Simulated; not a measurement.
Geometry relaxation, with input and output: Pd₂S₃ (part 1 of 2)

Pd₂S₃ (5 atoms in the cell), computed with DFT PBE, scalar-relativistic, plane waves, PAW, no spin polarisation.

The structure was made by swapping elements on the sites of another compound; it need not be a known phase. It belongs to a series of runs on one base structure; here: tetradymite type (R-3m, No. 166). Figures and captions count atoms from 1; the log counts them from 0 in places.

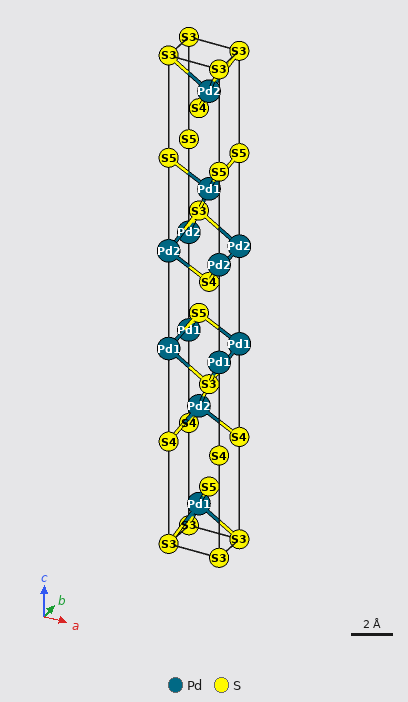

Fig. 1: The input geometry (ball-and-stick view of the cell 3 times as large as that of the calculation, set on its symmetry axes, seen slightly off an axis; atoms are numbered from 1 in the order of the input). Near neighbours in the crystal (not all of them lie inside the picture): Pd has 6 S at 2.52 to 2.66 Å; S has 6 Pd at 2.66 Å; S has 3 Pd at 2.52 Å.

### The input
```yaml
crystal:
  lattice:
    - [1.7953943537, 1.0365714134, 8.3225635532]
    - [-1.7953943537, 1.0365714134, 8.3225635532]
    - [0.0, -2.0731428268, 8.3225635532]
  atoms:
    - { symbol: Pd, position: [0.4, 0.4, 0.4] }
    - { symbol: Pd, position: [0.6, 0.6, 0.6] }
    - { symbol: S, position: [0.0, 0.0, 0.0] }
    - { symbol: S, position: [0.2095, 0.2095, 0.2095] }
    - { symbol: S, position: [0.7905, 0.7905, 0.7905] }
basis:
  ecutwfc: 420
kpoints:
  mp_grid: { grid: [6, 6, 6] }
hamiltonian:
  xc: pbe
scf:
  occupations: { method: gaussian, width: 0.1 }
  lower_state_search: "off"
output:
  forces: true
  stress: true
  eigenvalues: true
relax:
  adjacent_minimum: "off"
  f_tol: 0.04
  max_steps: 70
  cell: { stress_tol: 0.4 }
```

Hardware: 1 thread of Arm Neoverse V2, 24 GiB of memory available, shared host.

Run as:
```bash
dft run input.yaml --threads 1 --pin off --max-ram 2560MiB --backend cpu --events-out ev --progress --plain --runs-dir out
```

### What the program printed
```
basis.fft_grid_basis auto: the FFT boxes are laid along the combinations [[1, 0, -1], [0, 1, -1], [0, 0, 1]] of the cell's own vectors, 3.591, 3.591 and 8.577 Å long. The dense box has 25×25×60 points. Along the cell's own vectors, as sized, it would have 60×60×60, 5.76 times as many. Of the 12 symmetry operations that the crystal satisfies within crystal.symmetry.tolerance (time reversal apart; of a slab, those that keep its plane) the dense box along the cell's own vectors carries 12, and the one as laid loses 8 of those. basis.fft_grid_basis: typed keeps the cell's own vectors: state it where this run's energies or levels are differenced outside the engine with another run's, or held beside a run that keeps those vectors.
Engine: dft, aarch64-unknown-linux-gnu
Pseudopotentials: kind: paw
Pseudopotential: Pd, paw, valence charge 18, recommended cutoff 420 eV (normal), Pd.paw
Pseudopotential: S, paw, valence charge 6, recommended cutoff 420 eV (normal), S.paw
Functional definition: PBE
  parameter kappa = 0.804
  parameter beta = 0.06672455060314922
  exchange = pbe_x(kappa = kappa, mu = beta*pi^2/3)
  correlation = pbe_c(beta = beta)
Crystal: 5 atoms, lattice volume = 92.932 Å³
Basis set: ecut = 420 eV, 1797 PW (Γ), FFT grids on a1−a3, a2−a3, a3, exchange–correlation on 50×50×120 points (8 copies of the dense FFT grid, shifted against one another)
Bands: 33, of which v1, the nominal top of the filled ones, is band 27 counted from 1 (26 counted from 0)
Symmetry: 12 space group operations
Space group: R-3m (ITA 166), of the structure as read, at distance tolerance 4.5e-5 Å
k-points: 32 of 216
Non-local potential: Pd, projectors of the file, l = 0: 2, l = 1: 2, l = 2: 2, l = 3: 1
Non-local potential: S, projectors of the file, l = 0: 2, l = 1: 2, l = 2: 2
PAW form: soft (Blöchl's): semilocal exchange-correlation on the pseudo side does not see the compensation charge
PAW one-centre angular grid: Pd, 590 points (default); XC on 64 Gauss nodes
PAW one-centre angular grid: S, 110 points (default); XC on 64 Gauss nodes
Initial density: superposition of atomic densities (neutral atoms: chi_scale 0, normalization atom), corrected by the library's trained network
Initial wavefunctions: pseudopotential atomic-orbital guess
Functional: x = pbe(κ = 0.804, μ = 0.2195149727645171), c = pbe(β = 0.06672455060314922)
SCF iter   1: F=—  HF=-16652.100811 eV  |F-HF|=—  |Δ(HF+E_count)|=         —  Δρ=2.79e-3  dr2=4.57e-3  ethr=1.77e-3  ⟨swp⟩=5.3  Hψ=4246  notcnv=0
preconditioner: auto → Kerker (q_TF=auto, 2.492 Å⁻¹)  [metal: Δε(μ)=0.027 eV  Ē_g=7.878 eV  σ=0.100 eV  W_gap=0.15  n_scr=30 (ndim 8)  ℏωp=23.7 eV  f_vac=0.003  D(μ)=3.33/eV (n_scr^D=30)]
SCF iter   2: F=—  HF=-16652.101124 eV  |F-HF|=—  |Δ(HF+E_count)|=   3.14e-4  Δρ=1.54e-3  dr2=1.60e-3  ethr=8.46e-6  ⟨swp⟩=2.0  Hψ=1409  notcnv=0
SCF iter   3: F=—  HF=-16652.101249 eV  |F-HF|=—  |Δ(HF+E_count)|=   1.24e-4  Δρ=2.49e-4  dr2=1.94e-4  ethr=2.97e-6  ⟨swp⟩=2.2  Hψ=1477  notcnv=0
SCF iter   4: F=—  HF=-16652.101246 eV  |F-HF|=—  |Δ(HF+E_count)|=   2.55e-6  Δρ=9.48e-5  dr2=3.15e-5  ethr=3.60e-7  ⟨swp⟩=2.2  Hψ=1391  notcnv=0
SCF iter   5: F=—  HF=-16652.101273 eV  |F-HF|=—  |Δ(HF+E_count)|=   2.71e-5  Δρ=3.65e-5  dr2=2.51e-6  ethr=5.82e-8  ⟨swp⟩=2.2  Hψ=1424  notcnv=0
SCF iter   6: F=—  HF=-16652.101273 eV  |F-HF|=—  |Δ(HF+E_count)|=   2.50e-7  Δρ=1.53e-5  dr2=5.19e-7  ethr=4.65e-9  ⟨swp⟩=2.7  Hψ=1598  notcnv=0
SCF iter   7: F=-16652.101273 eV  HF=-16652.101273 eV  |F-HF|=1.28e-8  |Δ(HF+E_count)|=   2.73e-8  Δρ=6.04e-6  dr2=5.57e-8  ethr=1.85e-10  ⟨swp⟩=6.2  Hψ=4610  notcnv=0
SCF 1 converged in 7 iterations: F = -16652.101273 eV  dr2 = 5.57e-8
  greatest PAW one-centre occupation: 0.999 electrons in one spin orbital (limit 2), on the Pd atom at site 1 (counted from 0), in its partial waves of l = 0
relax step   1: F+E_penalty+E_count = -16652.10127341 eV  Δ(F+E_penalty+E_count) = +0.000e0 eV  max|allowed force component| = 1.229e0 eV/Å  Δτ_max = 0.0000 Å  P = -10.268 GPa  Ω = 92.932 Å³  (7 SCF iters, dr2 threshold 1.00e-7 eV, accepted)
Crystal: 5 atoms, lattice volume = 85.030 Å³
Basis set: ecut = 420 eV, 1635 PW (Γ), FFT grids on a1−a3, a2−a3, a3, exchange–correlation on 50×50×120 points (8 copies of the dense FFT grid, shifted against one another)
Initial density: handed on by an earlier stage of this run
Initial wavefunctions: those handed on with the density
iter 1 solved again at ethr=6.75e-4 eV; its pass at ethr=3.10e-3 eV (dr2=3.65e-1 eV) is discarded
SCF iter   1: F=—  HF=-16652.628578 eV  |F-HF|=—  |Δ(HF+E_count)|=         —  Δρ=1.65e-2  dr2=3.74e-1  ethr=6.75e-4  ⟨swp⟩=1.0  Hψ=4975  notcnv=0
preconditioner: auto → Kerker (q_TF=auto, 2.529 Å⁻¹)  [metal: Δε(μ)=0.029 eV  Ē_g=8.450 eV  σ=0.100 eV  W_gap=0.16  n_scr=30 (ndim 8)  ℏωp=24.8 eV  f_vac=0.001  D(μ)=2.84/eV (n_scr^D=30)]
SCF iter   2: F=—  HF=-16652.586594 eV  |F-HF|=—  |Δ(HF+E_count)|=   4.20e-2  Δρ=7.86e-3  dr2=9.47e-2  ethr=6.75e-4  ⟨swp⟩=2.0  Hψ=1141  notcnv=0
SCF iter   3: F=—  HF=-16652.571972 eV  |F-HF|=—  |Δ(HF+E_count)|=   1.46e-2  Δρ=1.50e-3  dr2=3.82e-3  ethr=1.75e-4  ⟨swp⟩=1.1  Hψ=1058  notcnv=0
SCF iter   4: F=—  HF=-16652.571657 eV  |F-HF|=—  |Δ(HF+E_count)|=   3.15e-4  Δρ=3.61e-4  dr2=1.41e-4  ethr=7.07e-6  ⟨swp⟩=2.1  Hψ=1446  notcnv=0
SCF iter   5: F=—  HF=-16652.571681 eV  |F-HF|=—  |Δ(HF+E_count)|=   2.43e-5  Δρ=9.49e-5  dr2=2.46e-5  ethr=2.61e-7  ⟨swp⟩=2.5  Hψ=1606  notcnv=0
SCF iter   6: F=—  HF=-16652.571680 eV  |F-HF|=—  |Δ(HF+E_count)|=   9.77e-7  Δρ=2.76e-5  dr2=1.51e-6  ethr=4.56e-8  ⟨swp⟩=2.3  Hψ=1440  notcnv=0
SCF iter   7: F=-16652.571680 eV  HF=-16652.571680 eV  |F-HF|=5.72e-9  |Δ(HF+E_count)|=   1.50e-7  Δρ=7.91e-6  dr2=1.15e-7  ethr=9.26e-10  ⟨swp⟩=5.9  Hψ=4381  notcnv=0
SCF 2 converged in 7 iterations: F = -16652.571680 eV  dr2 = 1.15e-7
relax step   2: F+E_penalty+E_count = -16652.57168030 eV  Δ(F+E_penalty+E_count) = -4.704e-1 eV  max|allowed force component| = 5.121e-1 eV/Å  Δτ_max = 0.0457 Å  P = -1.670 GPa  Ω = 85.030 Å³  energy of the carried Pulay correction = +1.377e-3 eV  (7 SCF iters, dr2 threshold 5.00e-7 eV, accepted)
Crystal: 5 atoms, lattice volume = 83.851 Å³
Basis set: ecut = 420 eV, 1609 PW (Γ), FFT grids on a1−a3, a2−a3, a3, exchange–correlation on 50×50×120 points (8 copies of the dense FFT grid, shifted against one another)
iter 1 solved again at ethr=1.74e-4 eV; its pass at ethr=3.10e-3 eV (dr2=9.41e-2 eV) is discarded
SCF iter   1: F=—  HF=-16652.630607 eV  |F-HF|=—  |Δ(HF+E_count)|=         —  Δρ=1.29e-2  dr2=9.55e-2  ethr=1.74e-4  ⟨swp⟩=1.0  Hψ=5148  notcnv=0
preconditioner: auto → Kerker (q_TF=auto, 2.535 Å⁻¹)  [metal: Δε(μ)=0.020 eV  Ē_g=8.619 eV  σ=0.100 eV  W_gap=0.11  n_scr=30 (ndim 8)  ℏωp=25.0 eV  f_vac=0.000  D(μ)=2.66/eV (n_scr^D=22)]
SCF iter   2: F=—  HF=-16652.623385 eV  |F-HF|=—  |Δ(HF+E_count)|=   7.22e-3  Δρ=6.74e-3  dr2=2.93e-2  ethr=1.74e-4  ⟨swp⟩=1.0  Hψ=1056  notcnv=0
SCF iter   3: F=—  HF=-16652.620170 eV  |F-HF|=—  |Δ(HF+E_count)|=   3.22e-3  Δρ=7.44e-4  dr2=1.78e-3  ethr=5.42e-5  ⟨swp⟩=2.2  Hψ=1469  notcnv=0
SCF iter   4: F=—  HF=-16652.619984 eV  |F-HF|=—  |Δ(HF+E_count)|=   1.86e-4  Δρ=3.26e-4  dr2=3.19e-4  ethr=3.30e-6  ⟨swp⟩=1.2  Hψ=1076  notcnv=0
SCF iter   5: F=—  HF=-16652.619946 eV  |F-HF|=—  |Δ(HF+E_count)|=   3.82e-5  Δρ=1.12e-4  dr2=3.23e-5  ethr=5.90e-7  ⟨swp⟩=2.2  Hψ=1525  notcnv=0
SCF iter   6: F=—  HF=-16652.619946 eV  |F-HF|=—  |Δ(HF+E_count)|=   2.21e-7  Δρ=4.00e-5  dr2=1.69e-6  ethr=5.98e-8  ⟨swp⟩=2.1  Hψ=1516  notcnv=0
SCF iter   7: F=-16652.619946 eV  HF=-16652.619946 eV  |F-HF|=2.43e-8  |Δ(HF+E_count)|=   1.64e-7  Δρ=1.26e-5  dr2=1.69e-7  ethr=9.26e-10  ⟨swp⟩=5.3  Hψ=4279  notcnv=0
SCF 3 converged in 7 iterations: F = -16652.619946 eV  dr2 = 1.69e-7
relax step   3: F+E_penalty+E_count = -16652.61994645 eV  Δ(F+E_penalty+E_count) = -4.827e-2 eV  max|allowed force component| = 2.003e-1 eV/Å  Δτ_max = 0.0580 Å  P = +0.524 GPa  Ω = 83.851 Å³  energy of the carried Pulay correction = +1.593e-3 eV  (7 SCF iters, dr2 threshold 5.00e-7 eV, accepted)
Crystal: 5 atoms, lattice volume = 84.443 Å³
Basis set: ecut = 420 eV, 1621 PW (Γ), FFT grids on a1−a3, a2−a3, a3, exchange–correlation on 50×50×120 points (8 copies of the dense FFT grid, shifted against one another)
iter 1 solved again at ethr=1.33e-5 eV; its pass at ethr=3.10e-3 eV (dr2=7.21e-3 eV) is discarded
SCF iter   1: F=—  HF=-16652.629355 eV  |F-HF|=—  |Δ(HF+E_count)|=         —  Δρ=5.24e-3  dr2=7.61e-3  ethr=1.33e-5  ⟨swp⟩=2.0  Hψ=4999  notcnv=0
preconditioner: auto → Kerker (q_TF=auto, 2.532 Å⁻¹)  [metal: Δε(μ)=0.056 eV  Ē_g=8.616 eV  σ=0.100 eV  W_gap=0.30  n_scr=30 (ndim 8)  ℏωp=24.9 eV  f_vac=0.001  D(μ)=2.39/eV (n_scr^D=16)]
SCF iter   2: F=—  HF=-16652.628845 eV  |F-HF|=—  |Δ(HF+E_count)|=   5.10e-4  Δρ=2.86e-3  dr2=2.57e-3  ethr=1.33e-5  ⟨swp⟩=1.0  Hψ=1056  notcnv=0
SCF iter   3: F=—  HF=-16652.628530 eV  |F-HF|=—  |Δ(HF+E_count)|=   3.15e-4  Δρ=2.28e-4  dr2=6.81e-5  ethr=4.76e-6  ⟨swp⟩=2.1  Hψ=1480  notcnv=0
SCF iter   4: F=—  HF=-16652.628528 eV  |F-HF|=—  |Δ(HF+E_count)|=   1.81e-6  Δρ=8.71e-5  dr2=8.99e-6  ethr=1.26e-7  ⟨swp⟩=2.3  Hψ=1565  notcnv=0
SCF iter   5: F=—  HF=-16652.628527 eV  |F-HF|=—  |Δ(HF+E_count)|=   7.74e-7  Δρ=3.26e-5  dr2=1.99e-6  ethr=1.67e-8  ⟨swp⟩=2.6  Hψ=1826  notcnv=0
SCF iter   6: F=-16652.628527 eV  HF=-16652.628527 eV  |F-HF|=6.45e-8  |Δ(HF+E_count)|=   2.88e-8  Δρ=9.52e-6  dr2=1.71e-7  ethr=9.26e-10  ⟨swp⟩=5.0  Hψ=4233  notcnv=0
SCF 4 converged in 6 iterations: F = -16652.628527 eV  dr2 = 1.71e-7
relax step   4: F+E_penalty+E_count = -16652.62852689 eV  Δ(F+E_penalty+E_count) = -8.580e-3 eV  max|allowed force component| = 3.731e-2 eV/Å  Δτ_max = 0.0281 Å  P = +0.185 GPa  Ω = 84.443 Å³  energy of the carried Pulay correction = +1.484e-3 eV  (6 SCF iters, dr2 threshold 5.00e-7 eV, accepted)
Basis set: ecut = 420 eV, 1621 PW (Γ), FFT grids on a1−a3, a2−a3, a3, exchange–correlation on 48×48×108 points (8 copies of the dense FFT grid, shifted against one another)
Initial wavefunctions: pseudopotential atomic-orbital guess (no wavefunctions were taken with the density)
iter 1 solved again at ethr=5.69e-8 eV; its pass at ethr=3.10e-3 eV (dr2=3.07e-5 eV) is discarded
SCF iter   1: F=—  HF=-16652.626614 eV  |F-HF|=—  |Δ(HF+E_count)|=         —  Δρ=2.05e-4  dr2=5.92e-6  ethr=5.69e-8  ⟨swp⟩=3.0  Hψ=7137  notcnv=0
preconditioner: auto → Kerker (q_TF=auto, 2.532 Å⁻¹)  [metal: Δε(μ)=0.056 eV  Ē_g=8.610 eV  σ=0.100 eV  W_gap=0.31  n_scr=30 (ndim 8)  ℏωp=24.9 eV  f_vac=0.001  D(μ)=2.41/eV (n_scr^D=16)]
SCF iter   2: F=—  HF=-16652.626534 eV  |F-HF|=—  |Δ(HF+E_count)|=   7.98e-5  Δρ=1.03e-4  dr2=1.65e-6  ethr=1.10e-8  ⟨swp⟩=2.0  Hψ=1771  notcnv=0
SCF iter   3: F=—  HF=-16652.626538 eV  |F-HF|=—  |Δ(HF+E_count)|=   3.38e-6  Δρ=1.68e-5  dr2=8.25e-8  ethr=3.06e-9  ⟨swp⟩=3.0  Hψ=2043  notcnv=0
SCF iter   4: F=—  HF=-16652.626538 eV  |F-HF|=—  |Δ(HF+E_count)|=   6.76e-8  Δρ=2.63e-6  dr2=1.73e-8  ethr=1.53e-10  ⟨swp⟩=2.8  Hψ=1773  notcnv=0
iter 5 did not close the SCF: its close was put off for the readings that it lacked (scf_convergence_deferred on its scf_iter line)
SCF iter   5: F=-16652.626538 eV  HF=-16652.626538 eV  |F-HF|=1.73e-9  |Δ(HF+E_count)|=   1.54e-9  Δρ=8.42e-7  dr2=3.19e-9  ethr=3.20e-11  ⟨swp⟩=1.1  Hψ=1060  notcnv=0
SCF iter   6: F=-16652.626538 eV  HF=-16652.626538 eV  |F-HF|=7.28e-12  |Δ(HF+E_count)|=  1.46e-10  Δρ=2.13e-7  dr2=4.26e-11  ethr=5.90e-12  ⟨swp⟩=2.6  Hψ=3463  notcnv=0
SCF 5 converged in 6 iterations: F = -16652.626538 eV  dr2 = 4.26e-11
relax step   5: F+E_penalty+E_count = -16652.62653794 eV  Δ(F+E_penalty+E_count) = +1.989e-3 eV  max|allowed force component| = 3.734e-2 eV/Å  Δτ_max = 0.0000 Å  P = +0.200 GPa  Ω = 84.443 Å³  stress off target by 3.19e-1 GPa  SCF on the basis re-selected at this cell (its energy is not comparable with the rows above)  (6 SCF iters)
```

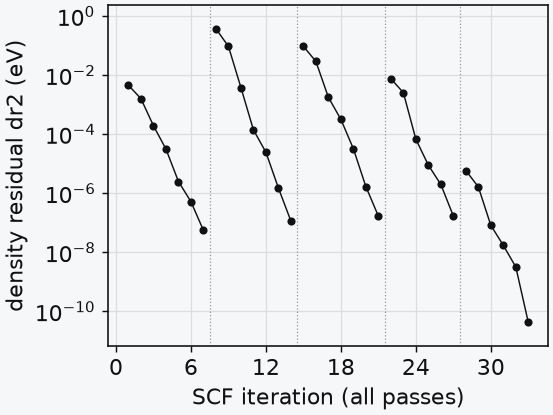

Fig. 2: Convergence of the self-consistent field: density residual dr2 against the SCF iteration. The dotted lines part the SCF passes of the relaxation: geometry steps, rejected trials and re-solves on a re-selected basis. The 5 passes take 6 to 7 iterations each, 33 in all.

Cost: the PBE cell relaxation behind this (5 atoms in its input) took 29 s of wall time on one thread of Arm Neoverse V2. The machine was shared with other jobs. The program was a development build.
